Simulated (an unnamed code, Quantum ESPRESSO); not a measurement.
# Gate doping of blue phosphorene, 2 layers, AB stacking, part 2 of 8

How rigid are the bands of blue phosphorene, 2 layers, AB stacking under field-effect doping?

Quantum ESPRESSO 7.5; plane-wave DFT, LDA, GBRV ultrasoft pseudopotentials; geometry by the unnamed code with PAW datasets.

So far: The structure; Relaxation with the unnamed code.

## (3) Ground state: neutral sheet, no gate

The neutral sheet is the reference for densities and bands.

Level of this step: plane-wave DFT, LDA, GBRV ultrasoft pseudopotentials (Quantum ESPRESSO 7.5).

The input, g0.in:

```
&control
  prefix = 'g0'
  outdir = './out'
  pseudo_dir = './pseudo'
  calculation = 'scf'
  tprnfor = .true.
  tefield = .true.
  dipfield = .true.
/
&system
  ibrav = 0
  nat = 4
  ntyp = 1
  ecutwfc = 40
  ecutrho = 200
  occupations = 'smearing'
  smearing = 'fd'
  degauss = 0.004
  edir = 3
  emaxpos = 0.196783
  eopreg = 0.01
  eamp = 0.0
  nbnd = 16
/
&electrons
  conv_thr = 1e-07
  mixing_beta = 0.4
  electron_maxstep = 120
  mixing_mode = 'local-TF'
/
ATOMIC_SPECIES
  P   30.9738  p_lda_v1.5.uspp.F.UPF
CELL_PARAMETERS angstrom
  3.25734641198317 0.00000000000000 -0.00000000000000
  -1.62867320599159 2.82094474170352 0.00000000000000
  -0.00000000000000 0.00000000000000 27.78000000000000
ATOMIC_POSITIONS crystal
  P   0.666666666667 0.333333333333 0.395300604850
  P   0.333333333333 0.666666666667 0.440039868693
  P   -0.000000000000 -0.000000000000 0.559960130806
  P   0.666666666667 0.333333333333 0.604699395651
K_POINTS automatic
  12 12 1 0 0 0
```

Launch:

```sh
$ OMP_NUM_THREADS=1 mpirun -n 4 pw.x -nk 4 -in g0.in > g0.out
```

Output:

```text
Program PWSCF v.7.5 starts
[citation notice left out]

     Parallel version (MPI & OpenMP), running on       4 processor cores
     Number of MPI processes:                 4
     Threads/MPI process:                     1

     MPI processes distributed on     1 nodes
[...]
Current dimensions of program PWSCF are:
     Max number of different atomic species (ntypx) = 10
     Max number of k-points (npk) =  40000
     Max angular momentum in pseudopotentials (lmaxx) =  4
     Presently no symmetry can be used with electric field

     K-points division:     npool     =       4
     Subspace diagonalization in iterative solution of the eigenvalue problem:
     a serial algorithm will be used

     G-vector sticks info
     --------------------
     sticks:   dense  smooth     PW     G-vecs:    dense   smooth      PW
     Sum         511     421    139                82119    59071   11469

     Using Slab Decomposition

     bravais-lattice index     =            0
     lattice parameter (alat)  =       6.1555  a.u.
     unit-cell volume          =    1722.6116 (a.u.)^3
     number of atoms/cell      =            4
     number of atomic types    =            1
     number of electrons       =        20.00
     number of Kohn-Sham states=           16
     kinetic-energy cutoff     =      40.0000  Ry
     charge density cutoff     =     200.0000  Ry
     scf convergence threshold =      1.0E-07
     mixing beta               =       0.4000
     number of iterations used =            8  local-TF  mixing
     Exchange-correlation=  SLA  PZ   NOGX NOGC
                           (   1   1   0   0   0   0   0)

     celldm(1)=   6.155493  celldm(2)=   0.000000  celldm(3)=   0.000000
     celldm(4)=   0.000000  celldm(5)=   0.000000  celldm(6)=   0.000000

     crystal axes: (cart. coord. in units of alat)
               a(1) = (   1.000000   0.000000  -0.000000 )
               a(2) = (  -0.500000   0.866025   0.000000 )
               a(3) = (  -0.000000   0.000000   8.528414 )

     reciprocal axes: (cart. coord. in units 2 pi/alat)
               b(1) = (  1.000000  0.577350  0.000000 )
               b(2) = ( -0.000000  1.154701 -0.000000 )
               b(3) = (  0.000000  0.000000  0.117255 )

     PseudoPot. # 1 for P  read from file:
     ./pseudo/p_lda_v1.5.uspp.F.UPF
     Pseudo is Ultrasoft + core correction, Zval =  5.0
     Generated by new atomic code, or converted to UPF format
     Using radial grid of  903 points,  6 beta functions with:
                l(1) =   0
                l(2) =   0
                l(3) =   1
                l(4) =   1
                l(5) =   2
                l(6) =   2
     Q(r) pseudized with  8 coefficients,  rinner =    1.300   1.300   1.300
                                                       1.300   1.300

     atomic species   valence    mass     pseudopotential
     P                 5.00    30.97380     P ( 1.00)

     No symmetry found

   Cartesian axes

     site n.     atom                  positions (alat units)
         1        P      tau(   1) = (   0.5000000   0.2886751   3.3712874  )
         2        P      tau(   2) = (  -0.0000000   0.5773503   3.7528423  )
         3        P      tau(   3) = (   0.0000000   0.0000000   4.7755720  )
         4        P      tau(   4) = (   0.5000000   0.2886751   5.1571270  )

     number of k points=    74  Fermi-Dirac smearing, width (Ry)=  0.0040
                       cart. coord. in units 2pi/alat
        k(    1) = (   0.0000000   0.0000000   0.0000000), wk =   0.0138889
        k(    2) = (   0.0000000   0.0962250   0.0000000), wk =   0.0277778
        k(    3) = (   0.0000000   0.1924501   0.0000000), wk =   0.0277778
        k(    4) = (   0.0000000   0.2886751   0.0000000), wk =   0.0277778
        k(    5) = (   0.0000000   0.3849002   0.0000000), wk =   0.0277778
        k(    6) = (   0.0000000   0.4811252   0.0000000), wk =   0.0277778
        k(    7) = (   0.0000000  -0.5773503   0.0000000), wk =   0.0138889
        k(    8) = (   0.0833333   0.0481125   0.0000000), wk =   0.0277778
        k(    9) = (   0.0833333   0.1443376   0.0000000), wk =   0.0277778
        k(   10) = (   0.0833333   0.2405626   0.0000000), wk =   0.0277778
[...]
k(   74) = (  -0.5000000  -0.8660254   0.0000000), wk =   0.0138889

     Dense  grid:    82119 G-vectors     FFT dimensions: (  27,  27, 240)

     Smooth grid:    59071 G-vectors     FFT dimensions: (  25,  25, 216)

     Initial potential from superposition of free atoms

     starting charge      19.9994, renormalised to      20.0000

     negative rho (up, down):  1.397E-04 0.000E+00

     Adding external electric field

     Computed dipole along edir(3) :
        Dipole               -0.0000 Ry au,         -0.0000 Debye
        Dipole field         -0.0000 Ry au,

        Potential amp.        0.0000 Ry
        Total length         51.9716 bohr

     Starting wfcs are   16 randomized atomic wfcs

     Self-consistent Calculation

     iteration #  1     ecut=    40.00 Ry     beta= 0.40
     Davidson diagonalization with overlap
     ethr =  1.00E-02,  avg # of iterations =  3.4

     Threshold (ethr) on eigenvalues was too large:
     Diagonalizing with lowered threshold

     Davidson diagonalization with overlap
     ethr =  2.97E-04,  avg # of iterations =  3.1

     negative rho (up, down):  6.510E-05 0.000E+00

     Adding external electric field

     Computed dipole along edir(3) :
        Dipole               -0.0106 Ry au,         -0.0269 Debye
        Dipole field         -0.0001 Ry au,

        Potential amp.        0.0080 Ry
        Total length         51.9716 bohr

     total energy              =     -62.22223309 Ry
     estimated scf accuracy    <       0.06160128 Ry

     iteration #  2     ecut=    40.00 Ry     beta= 0.40
[...]
negative rho (up, down):  1.094E-05 0.000E+00

[...]
Dipole               -0.0452 Ry au,         -0.1148 Debye
[...]
total energy              =     -62.21142772 Ry
     estimated scf accuracy    <       0.03133853 Ry

     iteration #  3     ecut=    40.00 Ry     beta= 0.40
[...]
negative rho (up, down):  4.849E-07 0.000E+00

[...]
Dipole               -0.0668 Ry au,         -0.1698 Debye
[...]
total energy              =     -62.21395051 Ry
     estimated scf accuracy    <       0.00059549 Ry

     iteration #  5     ecut=    40.00 Ry     beta= 0.40
[...]
negative rho (up, down):  8.332E-08 0.000E+00

[...]
Dipole               -0.0766 Ry au,         -0.1946 Debye
[...]
total energy              =     -62.21395666 Ry
     estimated scf accuracy    <       0.00043562 Ry

     iteration #  6     ecut=    40.00 Ry     beta= 0.40
[...]
negative rho (up, down):  9.422E-05 0.000E+00

[...]
Dipole               -0.0585 Ry au,         -0.1487 Debye
[...]
total energy              =     -62.21392303 Ry
     estimated scf accuracy    <       0.00031121 Ry

     iteration #  7     ecut=    40.00 Ry     beta= 0.40
[...]
negative rho (up, down):  3.865E-05 0.000E+00

[...]
Dipole               -0.0401 Ry au,         -0.1018 Debye
[...]
total energy              =     -62.21394517 Ry
     estimated scf accuracy    <       0.00009901 Ry

     iteration #  8     ecut=    40.00 Ry     beta= 0.40
[...]
negative rho (up, down):  1.629E-05 0.000E+00

[...]
Dipole               -0.0277 Ry au,         -0.0703 Debye
[...]
total energy              =     -62.21398117 Ry
     estimated scf accuracy    <       0.00005447 Ry

     iteration #  9     ecut=    40.00 Ry     beta= 0.40
[...]
negative rho (up, down):  4.029E-05 0.000E+00

[...]
Dipole               -0.0202 Ry au,         -0.0515 Debye
[...]
total energy              =     -62.21398292 Ry
     estimated scf accuracy    <       0.00003345 Ry

     iteration # 10     ecut=    40.00 Ry     beta= 0.40
[...]
negative rho (up, down):  4.238E-05 0.000E+00

[...]
Dipole               -0.0180 Ry au,         -0.0457 Debye
[...]
total energy              =     -62.21398535 Ry
     estimated scf accuracy    <       0.00002044 Ry

     iteration # 11     ecut=    40.00 Ry     beta= 0.40
[...]
negative rho (up, down):  2.483E-04 0.000E+00

[...]
Dipole               -0.0099 Ry au,         -0.0251 Debye
[...]
total energy              =     -62.21398371 Ry
     estimated scf accuracy    <       0.00001526 Ry

     iteration # 12     ecut=    40.00 Ry     beta= 0.40
[...]
negative rho (up, down):  3.666E-04 0.000E+00

[...]
Dipole               -0.0021 Ry au,         -0.0055 Debye
[...]
total energy              =     -62.21398460 Ry
     estimated scf accuracy    <       0.00000773 Ry

     iteration # 13     ecut=    40.00 Ry     beta= 0.40
[...]
negative rho (up, down):  3.468E-04 0.000E+00

[...]
Dipole               -0.0006 Ry au,         -0.0016 Debye
[...]
total energy              =     -62.21398549 Ry
     estimated scf accuracy    <       0.00000250 Ry

     iteration # 14     ecut=    40.00 Ry     beta= 0.40
[...]
negative rho (up, down):  3.231E-04 0.000E+00

[...]
Dipole               -0.0004 Ry au,         -0.0011 Debye
[...]
total energy              =     -62.21398593 Ry
     estimated scf accuracy    <       0.00000041 Ry

     iteration # 15     ecut=    40.00 Ry     beta= 0.40
[...]
negative rho (up, down):  3.182E-04 0.000E+00

[...]
Dipole                0.0004 Ry au,          0.0009 Debye
[...]
End of self-consistent calculation

          k = 0.0000 0.0000 0.0000 (  7389 PWs)   bands (ev):

   -16.9298 -16.8566  -9.5446  -8.8374  -3.8620  -2.7458  -2.7458  -2.7422
    -2.7422  -2.2800   1.1176   1.2071   1.2071   1.2161   1.3047   1.3047

          k = 0.0000 0.0962 0.0000 (  7347 PWs)   bands (ev):

   -16.8160 -16.7431  -9.4576  -8.7628  -3.8211  -3.6524  -3.6134  -3.0116
    -2.9879  -2.2235   0.8796   0.9788   1.5276   1.6317   1.9950   2.0864

          k = 0.0000 0.1925 0.0000 (  7347 PWs)   bands (ev):

   -16.4766 -16.4047  -9.2289  -8.5904  -5.3322  -5.2448  -3.5672  -3.5412
    -3.5309  -2.1329   0.2077   0.2693   2.1526   2.2950   2.9162   3.0926

          k = 0.0000 0.2887 0.0000 (  7339 PWs)   bands (ev):

   -15.9197 -15.8498  -9.0770  -8.6620  -6.7910  -6.4951  -4.1340  -4.0918
    -3.2666  -2.2099  -0.5015  -0.3650   2.0177   2.5415   2.5960   2.7795

          k = 0.0000 0.3849 0.0000 (  7359 PWs)   bands (ev):

   -15.1662 -15.1006  -9.7704  -9.6415  -7.1215  -6.5587  -4.5845  -4.5395
    -3.2903  -2.6725  -1.0225  -0.5546   0.9703   1.7903   2.5817   2.9124

          k = 0.0000 0.4811 0.0000 (  7374 PWs)   bands (ev):

   -14.2893 -14.2359 -11.0125 -10.9239  -6.5357  -6.0323  -4.8681  -4.8217
    -3.9524  -3.3172  -0.9961  -0.6039   0.3326   1.4178   2.5026   2.8822

[...]
the Fermi energy is    -1.5455 ev

!    total energy              =     -62.21398606 Ry
     estimated scf accuracy    <       0.00000010 Ry
     smearing contrib. (-TS)   =      -0.00000083 Ry
     internal energy E=F+TS    =     -62.21398523 Ry

     The total energy is F=E-TS. E is the sum of the following terms:
     one-electron contribution =    -647.09896843 Ry
     hartree contribution      =     326.96455348 Ry
     xc contribution           =     -23.57125507 Ry
     ewald contribution        =     281.49168479 Ry
     electric field correction =       0.00000000 Ry

     convergence has been achieved in  15 iterations

     negative rho (up, down):  3.182E-04 0.000E+00

     Forces acting on atoms (cartesian axes, Ry/au):

     atom    1 type  1   force =    -0.00000017   -0.00000011    0.00731624
     atom    2 type  1   force =     0.00000025    0.00000005   -0.00752424
     atom    3 type  1   force =    -0.00000011    0.00000014    0.00754588
     atom    4 type  1   force =     0.00000003   -0.00000008   -0.00733788

     Total force =     0.014864     Total SCF correction =     0.000505

[...]
=------------------------------------------------------------------------------=
   JOB DONE.
=------------------------------------------------------------------------------=
[key lines of the parts left out:]
Dipole field          0.0000 Ry au,
```

This step gave:

```
free energy                          : -846.4644 eV
Fermi energy                         : -1.546 eV
dipole along the normal              : 1.87e-4 e·Å
valence top, on the run's zero       : -2.111 eV
conduction bottom, on the run's zero : -1.022 eV
gap by band count                    : 1.089 eV
```

The run needed 15 iterations to bring the estimated error under 1e-07 Ry.

## (4) Valence density

The density shows how far the electrons spill into the vacuum.

The input, g0.rho.in:

```
&inputpp
  prefix = 'g0'
  outdir = './out'
  filplot = 'g0.rho.dat'
  plot_num = 0
/
```

Launch:

```sh
$ OMP_NUM_THREADS=1 mpirun -n 4 pp.x -in g0.rho.in > g0.rho.out
```

Output:

```text
[banner, memory and clock lines left out]
Program POST-PROC v.7.5 starts

          URL

     ./out/g0.save/

     IMPORTANT: XC functional enforced from input :
     Exchange-correlation= PZ
                           (   1   1   0   0   0   0   0)
     Any further DFT definition will be discarded
     Please, verify this is what you really want

     negative rho (up, down):  3.182E-04 0.000E+00

     Adding external electric field

     Computed dipole along edir(3) :
        Dipole                0.0004 Ry au,          0.0009 Debye
        Dipole field          0.0000 Ry au,

        Potential amp.       -0.0003 Ry
        Total length         51.9716 bohr

     Calling punch_plot, plot_num =   0
     Writing data to file  g0.rho.dat
     Message from routine chdens:
     namelist plot not found or invalid, exiting
```

Numbers from this step:

| Item | Value |
| --- | --- |
| electrons by integration | 20.00 e |

Mean over planes. Valence density, planar mean against z:

```
z (Å)  valence density, planar mean (e/Å³)
    6                               1.9e-6
    8                               4.7e-4
   10                                0.121
   12                                0.388
   14                               0.0417
   16                                0.442
   18                               0.0703
   20                               2.6e-4
   22                               1.0e-6
```

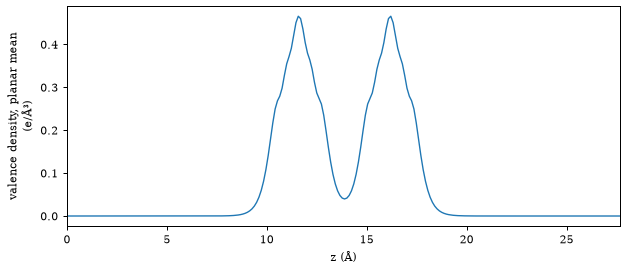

Valence density, planar mean against z.

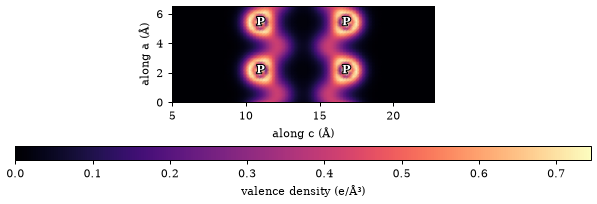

Valence density in the ca plane at fractional y = 0.333, with atoms of P within 0.2 Å of it. It is the smooth field of the valence electrons, not physical close to the nuclei. The far vacuum is left out of the map.

## (5) Potential by pp.x

The neutral sheet's potential is written as the reference.

The input, g0.pot.in:

```
&inputpp
  prefix = 'g0'
  outdir = './out'
  filplot = 'g0.pot.dat'
  plot_num = 11
/
```

Launch:

```sh
$ OMP_NUM_THREADS=1 mpirun -n 4 pp.x -in g0.pot.in > g0.pot.out
```

[end of part 2 of 8]

[Logs are printed without paths, hosts, clocks, repeated set-up lines and the standing remarks that a program may print on its own settings, such as how far it seeks lower states.]

[Hosts, paths, dates, database ids (printed as entryN), source tags and the programs' standing remarks are cut or masked in the printed files.]

[Maps of the electrostatic potential energy from the unnamed code leave out the sawtooth potential of an applied field or a dipole correction, so their vacuum need not be flat; planar profiles and work functions include it.]
